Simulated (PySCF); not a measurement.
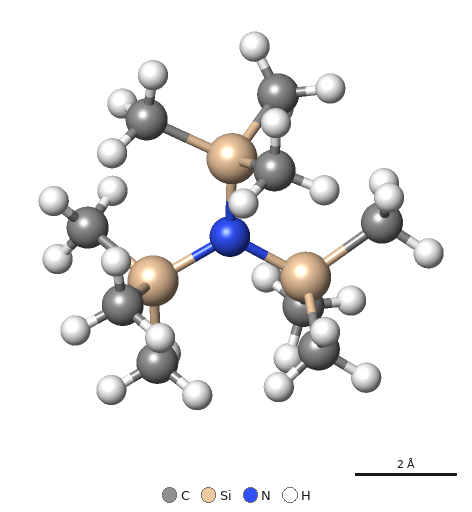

Starting structure of C9H27NSi3. A ball-and-stick model, seen at a tilt.

The start comes from GFN2-xTB. Its atoms were then displaced at random by about 0.01 Å.

Theory: PySCF 2.14.0, density-fitted response routines, PBE0-D3(BJ)/def2-SVP geometry optimisation, gas phase.

```xyz
40

C    -1.6330    2.3632   -0.2432
Si   -0.9098    0.9115   -1.2081
C     0.1360    1.4851   -2.6970
C    -2.3445   -0.0045   -1.9895
N     0.0696   -0.0600   -0.1134
Si    1.5017    0.6524    0.6463
C     3.0015   -0.5407    0.4663
C     1.1374    1.0528    2.4719
C     2.0851    2.2881   -0.1174
Si   -0.5487   -1.6023    0.4848
C     0.6434   -2.5653    1.6087
C    -0.8717   -2.7688   -0.9919
C    -2.1448   -1.2879    1.5095
H    -2.2598    3.0261   -0.8949
H    -2.3102    2.0285    0.5472
H    -0.8909    3.0217    0.2186
H    -0.4246    1.4854   -3.6064
H     1.0024    0.8421   -2.8267
H     0.5255    2.4890   -2.5551
H    -3.0325   -0.4864   -1.2471
H    -3.0131    0.7046   -2.5357
H    -2.0465   -0.7782   -2.7058
H     2.8565   -1.2109   -0.3855
H     3.9003    0.0215    0.2745
H     3.1693   -1.1437    1.3620
H     0.3033    1.7826    2.5500
H     1.9840    1.4554    2.9921
H     0.8284    0.1749    3.0457
H     1.3003    3.0125   -0.2189
H     2.8670    2.7254    0.4606
H     2.4888    2.1278   -1.1266
H     0.1391   -3.4325    2.0006
H     1.5073   -2.9260    1.0584
H     1.0244   -1.9748    2.4311
H    -0.2941   -2.4777   -1.8743
H    -1.9196   -2.7738   -1.2855
H    -0.6099   -3.7650   -0.7261
H    -1.8758   -0.7028    2.3809
H    -2.8972   -0.7855    0.9321
H    -2.5188   -2.2237    1.8676
```

What does the optimiser find from here?

The largest moves after the best rigid fit, 0.52 Å, are those of H24 and H35. By element the largest moves are H 0.52 Å, C 0.11 Å, N 0.08 Å, Si 0.04 Å. Some distances before and after: Si6–C7 1.925 → 1.884 Å, C12–H37 1.064 → 1.102 Å, Si10–C13 1.923 → 1.885 Å, C13–H39 1.073 → 1.100 Å. Bond angles that change, for instance: Si2–C4–H21 110.6° → 106.3°, H20–C4–H21 103.3° → 107.3°, H38–C13–H39 110.7° → 107.5°. Among other motions, groups turn about Si10–C12 by about 25°, Si6–C7 by about 25°, Si2–C3 by about 25°. Over 16 geometry steps the energy falls by 35.1 kJ/mol.

Step by step:

```json
{"step": "0", "E − E(0), kJ/mol": "0.00"}
{"step": "1", "E − E(0), kJ/mol": "-30.18"}
{"step": "2", "E − E(0), kJ/mol": "-31.85"}
{"step": "3", "E − E(0), kJ/mol": "-31.86"}
{"step": "4", "E − E(0), kJ/mol": "-32.50"}
{"step": "5", "E − E(0), kJ/mol": "-32.67"}
{"step": "6", "E − E(0), kJ/mol": "-33.08"}
{"step": "7", "E − E(0), kJ/mol": "-33.69"}
{"step": "8", "E − E(0), kJ/mol": "-34.03"}
{"step": "9", "E − E(0), kJ/mol": "-34.26"}
{"step": "10", "E − E(0), kJ/mol": "-34.45"}
{"step": "11", "E − E(0), kJ/mol": "-34.66"}
{"step": "12", "E − E(0), kJ/mol": "-34.79"}
{"step": "13", "E − E(0), kJ/mol": "-34.94"}
{"step": "14", "E − E(0), kJ/mol": "-35.02"}
{"step": "15", "E − E(0), kJ/mol": "-35.11"}
{"step": "16", "E − E(0), kJ/mol": "-35.14"}
```

The structure at the end:

```xyz
40

C    -1.6273    2.3461   -0.2440
Si   -0.8861    0.9169   -1.2256
C     0.0717    1.5527   -2.7180
C    -2.3426   -0.0192   -1.9728
N     0.1164   -0.0900   -0.1662
Si    1.5201    0.6342    0.6373
C     3.0439   -0.4685    0.5321
C     1.1026    1.0338    2.4322
C     2.0657    2.2547   -0.1573
Si   -0.5406   -1.6158    0.4515
C     0.6659   -2.5367    1.5704
C    -0.9236   -2.8389   -0.9292
C    -2.0793   -1.2846    1.4896
H    -2.2548    2.9831   -0.8879
H    -2.2639    1.9502    0.5637
H    -0.8643    2.9876    0.2211
H    -0.6445    1.9106   -3.4753
H     0.6574    0.7363   -3.1695
H     0.7558    2.3800   -2.4899
H    -3.0015   -0.5094   -1.2425
H    -2.9489    0.7285   -2.5106
H    -2.0174   -0.7690   -2.7088
H     3.1660   -0.8475   -0.4951
H     3.9368    0.1291    0.7777
H     3.0214   -1.3284    1.2137
H     0.2841    1.7705    2.4701
H     1.9727    1.4670    2.9513
H     0.7787    0.1501    3.0015
H     1.2827    3.0223   -0.2300
H     2.8662    2.6619    0.4823
H     2.4940    2.0957   -1.1578
H     0.1124   -3.3942    1.9878
H     1.5221   -2.9395    1.0098
H     1.0478   -1.9508    2.4181
H    -0.0823   -2.8889   -1.6386
H    -1.8348   -2.6032   -1.4936
H    -1.0525   -3.8418   -0.4906
H    -1.8187   -0.6612    2.3599
H    -2.8645   -0.7567    0.9285
H    -2.5110   -2.2265    1.8646
```

After the run, drawn alike:

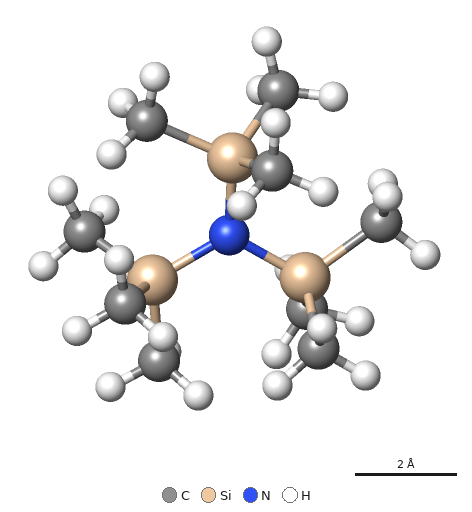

Cost: the PBE0-D3(BJ)/def2-SVP geometry optimisation behind this (40 atoms in its input) took 14 min on 2 threads of Intel Xeon Platinum 8488C, with a peak memory of 3.2 GiB. The host was shared with other jobs.
